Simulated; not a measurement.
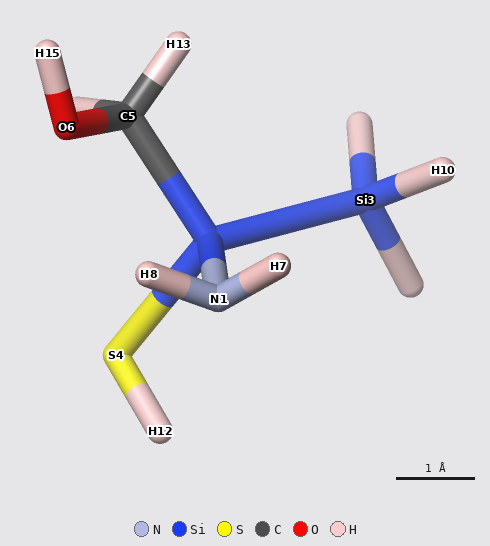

*The structure as given in the input (stick view, seen at a tilt; atoms are numbered from 1 in the order of the input).*

# Molecular dynamics, with input and output: CH9NOSSi2 (part 1 of 3)

- system: CH9NOSSi2
- method: RKS B3LYP-D4/STO-3G

It belongs to a series of runs on one base structure; here: dynamics from the last frame of an earlier run. Figures and captions count atoms from 1; the log counts them from 0 in places.

**Input file**
```yaml
crystal:
  periodic: [false, false, false]
  atoms:
    - { symbol: "N", position_ang: [-1.614218, -0.470963, 0.884132] }
    - { symbol: Si, position_ang: [-0.127547, -0.439274, -0.0911] }
    - { symbol: Si, position_ang: [1.861333, -0.704209, 1.075458] }
    - { symbol: S, position_ang: [-0.701667, -1.933758, -1.458292] }
    - { symbol: C, position_ang: [-0.004871, 1.217805, -1.082151] }
    - { symbol: O, position_ang: [-1.412512, 1.731229, -1.109122] }
    - { symbol: H, position_ang: [-1.49248, 0.033816, 1.808522] }
    - { symbol: H, position_ang: [-2.290618, 0.164492, 0.334021] }
    - { symbol: H, position_ang: [3.0314, -0.252909, 0.397188] }
    - { symbol: H, position_ang: [1.826835, -0.146017, 2.36064] }
    - { symbol: H, position_ang: [2.233259, -2.09213, 1.280218] }
    - { symbol: H, position_ang: [-1.443092, -2.577239, -0.488833] }
    - { symbol: H, position_ang: [0.677002, 1.958571, -0.577406] }
    - { symbol: H, position_ang: [0.366916, 1.029697, -2.091379] }
    - { symbol: H, position_ang: [-1.312634, 2.741679, -1.267935] }
basis:
  gaussian: { orbitals: STO-3G }
hamiltonian:
  xc: b3lyp
  dispersion: d4
md:
  timestep: 1.0
  n_steps: 150
  ensemble: nvt_langevin
  temperature: 200.0
  initial_velocities: maxwell_boltzmann
  seed: 556227
  friction: 0.05
  masses: [{ species: H, mass: 2.014 }]
scf:
  lower_state_search: "off"
```

Hardware: 1 thread of Intel Xeon (Granite Rapids), 32 GiB of memory available, shared host.

Run as:
```bash
dft run input.yaml --threads 1 --pin off --max-ram 2048MiB --backend cpu --events-out ev --progress --plain --runs-dir out
```

**The program's output**
```
Engine: dft, x86_64-unknown-linux-gnu
Functional definition: B3LYP
  parameter a0 = 0.2
  parameter ax = 0.72
  parameter ac = 0.81
  exchange = (1 - a0 - ax)*slater_x + ax*b88_x + a0*exact_x
  correlation = (1 - ac)*vwn_rpa_c + ac*lyp_c
these checks for a lower state are left out or cut short: stability, starts, cluster_reference, orbital_swaps, neighbouring_geometries, increment
701 factors; integrals over basis functions are off by at most 1.3e-5 eV
mean field evaluation 1: about -30944.8600 eV, gradient 3.0e1 eV
mean field evaluation 2: about -30944.1146 eV, gradient 3.5e1 eV
mean field evaluation 4: about -30947.9224 eV, gradient 1.2e0 eV
mean field evaluation 8: about -30947.8830 eV, gradient 3.6e-2 eV
mean field -30947.88299535 eV, -1137.3137228505 hartree, gradient 7.1e-6 eV, S^2 0.000000; 0 other end points of the search recorded, 0 dependent functions left out
the calculation of the forces begins
reference -30947.88323106 eV, -1137.3137315127 hartree; 37, 37 occupied and 14, 14 virtual orbitals, 701 factors
md step     0: t =     0.00 fs  T =   186.7 K  F+E_penalty+E_count = -30948.55871132 eV  E_kin = 0.361928 eV  (13 SCF iters)
these checks for a lower state are left out or cut short: stability, starts, cluster_reference, orbital_swaps, neighbouring_geometries, increment
701 factors; integrals over basis functions are off by at most 1.3e-5 eV
mean field evaluation 16: about -30947.9498 eV, gradient 1.0e0 eV
mean field -30947.90955440 eV, -1137.3146988776 hartree, gradient 2.0e-6 eV, S^2 0.000000; 0 other end points of the search recorded, 0 dependent functions left out
the calculation of the forces begins
reference -30947.90979022 eV, -1137.3147075440 hartree; 37, 37 occupied and 14, 14 virtual orbitals, 701 factors
md step     1: t =     1.00 fs  T =   212.0 K  F+E_penalty+E_count = -30948.58513050 eV  E_kin = 0.411112 eV  (19 SCF iters, 3 dispersion substeps)
[... from here on the SCF iterations and repeated set-up lines of each step are left out, up to the last step ...]
md step     2: t =     2.00 fs  T =   194.4 K  F+E_penalty+E_count = -30948.56270150 eV  E_kin = 0.376861 eV  (19 SCF iters, 3 dispersion substeps)
md step     3: t =     3.00 fs  T =   187.7 K  F+E_penalty+E_count = -30948.51026903 eV  E_kin = 0.363975 eV  (19 SCF iters, 3 dispersion substeps)
md step     4: t =     4.00 fs  T =   152.4 K  F+E_penalty+E_count = -30948.45717778 eV  E_kin = 0.295450 eV  (19 SCF iters, 3 dispersion substeps)
md step     5: t =     5.00 fs  T =   115.8 K  F+E_penalty+E_count = -30948.44649475 eV  E_kin = 0.224600 eV  (19 SCF iters, 3 dispersion substeps)
md step     6: t =     6.00 fs  T =   131.7 K  F+E_penalty+E_count = -30948.48116016 eV  E_kin = 0.255422 eV  (19 SCF iters, 3 dispersion substeps)
md step     7: t =     7.00 fs  T =   186.8 K  F+E_penalty+E_count = -30948.53682300 eV  E_kin = 0.362217 eV  (19 SCF iters, 3 dispersion substeps)
md step     8: t =     8.00 fs  T =   199.7 K  F+E_penalty+E_count = -30948.57616313 eV  E_kin = 0.387203 eV  (19 SCF iters, 3 dispersion substeps)
md step     9: t =     9.00 fs  T =   202.5 K  F+E_penalty+E_count = -30948.57499464 eV  E_kin = 0.392592 eV  (19 SCF iters, 3 dispersion substeps)
md step    10: t =    10.00 fs  T =   202.9 K  F+E_penalty+E_count = -30948.53847193 eV  E_kin = 0.393377 eV  (19 SCF iters, 3 dispersion substeps)
md step    11: t =    11.00 fs  T =   173.2 K  F+E_penalty+E_count = -30948.49130083 eV  E_kin = 0.335879 eV  (19 SCF iters, 3 dispersion substeps)
md step    12: t =    12.00 fs  T =   168.9 K  F+E_penalty+E_count = -30948.47503906 eV  E_kin = 0.327516 eV  (19 SCF iters, 3 dispersion substeps)
md step    13: t =    13.00 fs  T =   158.8 K  F+E_penalty+E_count = -30948.50973261 eV  E_kin = 0.307889 eV  (19 SCF iters, 3 dispersion substeps)
md step    14: t =    14.00 fs  T =   212.4 K  F+E_penalty+E_count = -30948.57253916 eV  E_kin = 0.411885 eV  (19 SCF iters, 3 dispersion substeps)
md step    15: t =    15.00 fs  T =   244.9 K  F+E_penalty+E_count = -30948.61280073 eV  E_kin = 0.474885 eV  (19 SCF iters, 3 dispersion substeps)
md step    16: t =    16.00 fs  T =   235.3 K  F+E_penalty+E_count = -30948.60745047 eV  E_kin = 0.456315 eV  (19 SCF iters, 3 dispersion substeps)
md step    17: t =    17.00 fs  T =   227.7 K  F+E_penalty+E_count = -30948.57774525 eV  E_kin = 0.441485 eV  (19 SCF iters, 3 dispersion substeps)
md step    18: t =    18.00 fs  T =   187.0 K  F+E_penalty+E_count = -30948.55904298 eV  E_kin = 0.362507 eV  (19 SCF iters, 3 dispersion substeps)
md step    19: t =    19.00 fs  T =   202.9 K  F+E_penalty+E_count = -30948.57252231 eV  E_kin = 0.393399 eV  (19 SCF iters, 3 dispersion substeps)
md step    20: t =    20.00 fs  T =   228.3 K  F+E_penalty+E_count = -30948.60694243 eV  E_kin = 0.442565 eV  (19 SCF iters, 3 dispersion substeps)
md step    21: t =    21.00 fs  T =   250.9 K  F+E_penalty+E_count = -30948.63601541 eV  E_kin = 0.486519 eV  (19 SCF iters, 3 dispersion substeps)
md step    22: t =    22.00 fs  T =   253.0 K  F+E_penalty+E_count = -30948.64263859 eV  E_kin = 0.490613 eV  (19 SCF iters, 3 dispersion substeps)
md step    23: t =    23.00 fs  T =   249.4 K  F+E_penalty+E_count = -30948.63338987 eV  E_kin = 0.483631 eV  (18 SCF iters, 3 dispersion substeps)
md step    24: t =    24.00 fs  T =   249.9 K  F+E_penalty+E_count = -30948.60414407 eV  E_kin = 0.484604 eV  (19 SCF iters, 3 dispersion substeps)
md step    25: t =    25.00 fs  T =   205.6 K  F+E_penalty+E_count = -30948.56043650 eV  E_kin = 0.398665 eV  (19 SCF iters, 3 dispersion substeps)
md step    26: t =    26.00 fs  T =   170.8 K  F+E_penalty+E_count = -30948.52574386 eV  E_kin = 0.331178 eV  (19 SCF iters, 3 dispersion substeps)
md step    27: t =    27.00 fs  T =   154.7 K  F+E_penalty+E_count = -30948.50884043 eV  E_kin = 0.299949 eV  (18 SCF iters, 3 dispersion substeps)
md step    28: t =    28.00 fs  T =   152.0 K  F+E_penalty+E_count = -30948.50577973 eV  E_kin = 0.294697 eV  (19 SCF iters, 3 dispersion substeps)
md step    29: t =    29.00 fs  T =   185.8 K  F+E_penalty+E_count = -30948.50444540 eV  E_kin = 0.360227 eV  (19 SCF iters, 3 dispersion substeps)
md step    30: t =    30.00 fs  T =   222.3 K  F+E_penalty+E_count = -30948.50015038 eV  E_kin = 0.431104 eV  (19 SCF iters, 3 dispersion substeps)
md step    31: t =    31.00 fs  T =   251.7 K  F+E_penalty+E_count = -30948.50836622 eV  E_kin = 0.487957 eV  (18 SCF iters, 3 dispersion substeps)
md step    32: t =    32.00 fs  T =   245.4 K  F+E_penalty+E_count = -30948.54484646 eV  E_kin = 0.475792 eV  (18 SCF iters, 3 dispersion substeps)
md step    33: t =    33.00 fs  T =   259.7 K  F+E_penalty+E_count = -30948.59653452 eV  E_kin = 0.503445 eV  (18 SCF iters, 3 dispersion substeps)
md step    34: t =    34.00 fs  T =   244.8 K  F+E_penalty+E_count = -30948.62436101 eV  E_kin = 0.474612 eV  (18 SCF iters, 3 dispersion substeps)
md step    35: t =    35.00 fs  T =   262.3 K  F+E_penalty+E_count = -30948.61200392 eV  E_kin = 0.508571 eV  (18 SCF iters, 3 dispersion substeps)
md step    36: t =    36.00 fs  T =   223.7 K  F+E_penalty+E_count = -30948.58376134 eV  E_kin = 0.433784 eV  (18 SCF iters, 3 dispersion substeps)
md step    37: t =    37.00 fs  T =   226.7 K  F+E_penalty+E_count = -30948.57388882 eV  E_kin = 0.439596 eV  (18 SCF iters, 3 dispersion substeps)
md step    38: t =    38.00 fs  T =   205.5 K  F+E_penalty+E_count = -30948.59473179 eV  E_kin = 0.398460 eV  (18 SCF iters, 3 dispersion substeps)
md step    39: t =    39.00 fs  T =   212.7 K  F+E_penalty+E_count = -30948.64156034 eV  E_kin = 0.412347 eV  (19 SCF iters, 3 dispersion substeps)
md step    40: t =    40.00 fs  T =   224.7 K  F+E_penalty+E_count = -30948.67775488 eV  E_kin = 0.435622 eV  (19 SCF iters, 3 dispersion substeps)
md step    41: t =    41.00 fs  T =   245.7 K  F+E_penalty+E_count = -30948.68029394 eV  E_kin = 0.476470 eV  (19 SCF iters, 3 dispersion substeps)
md step    42: t =    42.00 fs  T =   217.5 K  F+E_penalty+E_count = -30948.64203837 eV  E_kin = 0.421658 eV  (18 SCF iters, 3 dispersion substeps)
md step    43: t =    43.00 fs  T =   170.6 K  F+E_penalty+E_count = -30948.59972785 eV  E_kin = 0.330828 eV  (18 SCF iters, 3 dispersion substeps)
md step    44: t =    44.00 fs  T =   154.1 K  F+E_penalty+E_count = -30948.59107624 eV  E_kin = 0.298713 eV  (18 SCF iters, 3 dispersion substeps)
md step    45: t =    45.00 fs  T =   198.1 K  F+E_penalty+E_count = -30948.62032926 eV  E_kin = 0.384159 eV  (18 SCF iters, 3 dispersion substeps)
md step    46: t =    46.00 fs  T =   230.3 K  F+E_penalty+E_count = -30948.65269426 eV  E_kin = 0.446560 eV  (18 SCF iters, 3 dispersion substeps)
md step    47: t =    47.00 fs  T =   218.8 K  F+E_penalty+E_count = -30948.66482733 eV  E_kin = 0.424313 eV  (18 SCF iters, 3 dispersion substeps)
md step    48: t =    48.00 fs  T =   234.2 K  F+E_penalty+E_count = -30948.66305263 eV  E_kin = 0.454009 eV  (18 SCF iters, 3 dispersion substeps)
md step    49: t =    49.00 fs  T =   224.3 K  F+E_penalty+E_count = -30948.65341068 eV  E_kin = 0.434824 eV  (19 SCF iters, 3 dispersion substeps)
md step    50: t =    50.00 fs  T =   204.6 K  F+E_penalty+E_count = -30948.64706922 eV  E_kin = 0.396790 eV  (19 SCF iters, 3 dispersion substeps)
md step    51: t =    51.00 fs  T =   221.9 K  F+E_penalty+E_count = -30948.64260489 eV  E_kin = 0.430167 eV  (19 SCF iters, 3 dispersion substeps)
md step    52: t =    52.00 fs  T =   207.6 K  F+E_penalty+E_count = -30948.62333093 eV  E_kin = 0.402525 eV  (19 SCF iters, 3 dispersion substeps)
md step    53: t =    53.00 fs  T =   207.3 K  F+E_penalty+E_count = -30948.59710967 eV  E_kin = 0.401864 eV  (19 SCF iters, 3 dispersion substeps)
md step    54: t =    54.00 fs  T =   195.4 K  F+E_penalty+E_count = -30948.58777418 eV  E_kin = 0.378934 eV  (19 SCF iters, 3 dispersion substeps)
md step    55: t =    55.00 fs  T =   225.7 K  F+E_penalty+E_count = -30948.60650765 eV  E_kin = 0.437598 eV  (19 SCF iters, 3 dispersion substeps)
md step    56: t =    56.00 fs  T =   236.8 K  F+E_penalty+E_count = -30948.62957344 eV  E_kin = 0.459103 eV  (19 SCF iters, 3 dispersion substeps)
md step    57: t =    57.00 fs  T =   217.2 K  F+E_penalty+E_count = -30948.63885635 eV  E_kin = 0.421161 eV  (19 SCF iters, 3 dispersion substeps)
md step    58: t =    58.00 fs  T =   244.7 K  F+E_penalty+E_count = -30948.62534714 eV  E_kin = 0.474434 eV  (19 SCF iters, 3 dispersion substeps)
md step    59: t =    59.00 fs  T =   246.3 K  F+E_penalty+E_count = -30948.57971142 eV  E_kin = 0.477461 eV  (19 SCF iters, 3 dispersion substeps)
md step    60: t =    60.00 fs  T =   189.2 K  F+E_penalty+E_count = -30948.50773730 eV  E_kin = 0.366833 eV  (19 SCF iters, 3 dispersion substeps)
md step    61: t =    61.00 fs  T =   157.0 K  F+E_penalty+E_count = -30948.45568693 eV  E_kin = 0.304383 eV  (19 SCF iters, 3 dispersion substeps)
md step    62: t =    62.00 fs  T =   141.7 K  F+E_penalty+E_count = -30948.44622532 eV  E_kin = 0.274702 eV  (19 SCF iters, 3 dispersion substeps)
md step    63: t =    63.00 fs  T =   158.4 K  F+E_penalty+E_count = -30948.47744920 eV  E_kin = 0.307183 eV  (19 SCF iters, 3 dispersion substeps)
md step    64: t =    64.00 fs  T =   203.3 K  F+E_penalty+E_count = -30948.52302340 eV  E_kin = 0.394118 eV  (19 SCF iters, 3 dispersion substeps)
md step    65: t =    65.00 fs  T =   208.4 K  F+E_penalty+E_count = -30948.54823288 eV  E_kin = 0.404094 eV  (19 SCF iters, 3 dispersion substeps)
md step    66: t =    66.00 fs  T =   191.0 K  F+E_penalty+E_count = -30948.54847307 eV  E_kin = 0.370238 eV  (19 SCF iters, 3 dispersion substeps)
md step    67: t =    67.00 fs  T =   185.0 K  F+E_penalty+E_count = -30948.52157897 eV  E_kin = 0.358695 eV  (19 SCF iters, 3 dispersion substeps)
md step    68: t =    68.00 fs  T =   171.9 K  F+E_penalty+E_count = -30948.48316513 eV  E_kin = 0.333217 eV  (19 SCF iters, 3 dispersion substeps)
md step    69: t =    69.00 fs  T =   174.0 K  F+E_penalty+E_count = -30948.46511543 eV  E_kin = 0.337350 eV  (19 SCF iters, 3 dispersion substeps)
md step    70: t =    70.00 fs  T =   169.4 K  F+E_penalty+E_count = -30948.47802832 eV  E_kin = 0.328528 eV  (19 SCF iters, 3 dispersion substeps)
md step    71: t =    71.00 fs  T =   184.0 K  F+E_penalty+E_count = -30948.50432087 eV  E_kin = 0.356770 eV  (19 SCF iters, 3 dispersion substeps)
md step    72: t =    72.00 fs  T =   213.5 K  F+E_penalty+E_count = -30948.52323288 eV  E_kin = 0.413874 eV  (19 SCF iters, 3 dispersion substeps)
md step    73: t =    73.00 fs  T =   256.5 K  F+E_penalty+E_count = -30948.52684961 eV  E_kin = 0.497326 eV  (19 SCF iters, 3 dispersion substeps)
md step    74: t =    74.00 fs  T =   229.1 K  F+E_penalty+E_count = -30948.51286610 eV  E_kin = 0.444226 eV  (19 SCF iters, 3 dispersion substeps)
md step    75: t =    75.00 fs  T =   197.9 K  F+E_penalty+E_count = -30948.49319597 eV  E_kin = 0.383686 eV  (18 SCF iters, 3 dispersion substeps)
md step    76: t =    76.00 fs  T =   187.4 K  F+E_penalty+E_count = -30948.47855239 eV  E_kin = 0.363355 eV  (19 SCF iters, 3 dispersion substeps)
md step    77: t =    77.00 fs  T =   185.8 K  F+E_penalty+E_count = -30948.47571451 eV  E_kin = 0.360320 eV  (19 SCF iters, 3 dispersion substeps)
md step    78: t =    78.00 fs  T =   196.2 K  F+E_penalty+E_count = -30948.49295163 eV  E_kin = 0.380352 eV  (18 SCF iters, 3 dispersion substeps)
md step    79: t =    79.00 fs  T =   230.2 K  F+E_penalty+E_count = -30948.53058454 eV  E_kin = 0.446422 eV  (18 SCF iters, 3 dispersion substeps)
md step    80: t =    80.00 fs  T =   247.1 K  F+E_penalty+E_count = -30948.57446893 eV  E_kin = 0.479178 eV  (18 SCF iters, 3 dispersion substeps)
md step    81: t =    81.00 fs  T =   231.0 K  F+E_penalty+E_count = -30948.61410791 eV  E_kin = 0.447808 eV  (18 SCF iters, 3 dispersion substeps)
md step    82: t =    82.00 fs  T =   251.8 K  F+E_penalty+E_count = -30948.64138521 eV  E_kin = 0.488208 eV  (18 SCF iters, 3 dispersion substeps)
md step    83: t =    83.00 fs  T =   276.3 K  F+E_penalty+E_count = -30948.64585787 eV  E_kin = 0.535707 eV  (18 SCF iters, 3 dispersion substeps)
md step    84: t =    84.00 fs  T =   249.6 K  F+E_penalty+E_count = -30948.62509556 eV  E_kin = 0.483975 eV  (18 SCF iters, 3 dispersion substeps)
md step    85: t =    85.00 fs  T =   248.9 K  F+E_penalty+E_count = -30948.59865264 eV  E_kin = 0.482646 eV  (18 SCF iters, 3 dispersion substeps)
md step    86: t =    86.00 fs  T =   267.6 K  F+E_penalty+E_count = -30948.58766230 eV  E_kin = 0.518771 eV  (18 SCF iters, 3 dispersion substeps)
md step    87: t =    87.00 fs  T =   289.4 K  F+E_penalty+E_count = -30948.58216732 eV  E_kin = 0.561042 eV  (18 SCF iters, 3 dispersion substeps)
md step    88: t =    88.00 fs  T =   233.0 K  F+E_penalty+E_count = -30948.56981720 eV  E_kin = 0.451769 eV  (18 SCF iters, 3 dispersion substeps)
md step    89: t =    89.00 fs  T =   229.2 K  F+E_penalty+E_count = -30948.54806951 eV  E_kin = 0.444355 eV  (19 SCF iters, 3 dispersion substeps)
```

Time and hardware: the B3LYP-D4/STO-3G dynamics run behind this (15 atoms in its input) took 4.6 min on one thread of Intel Xeon 6975P-C (Granite Rapids). The machine was shared with other jobs. The program was a development build.
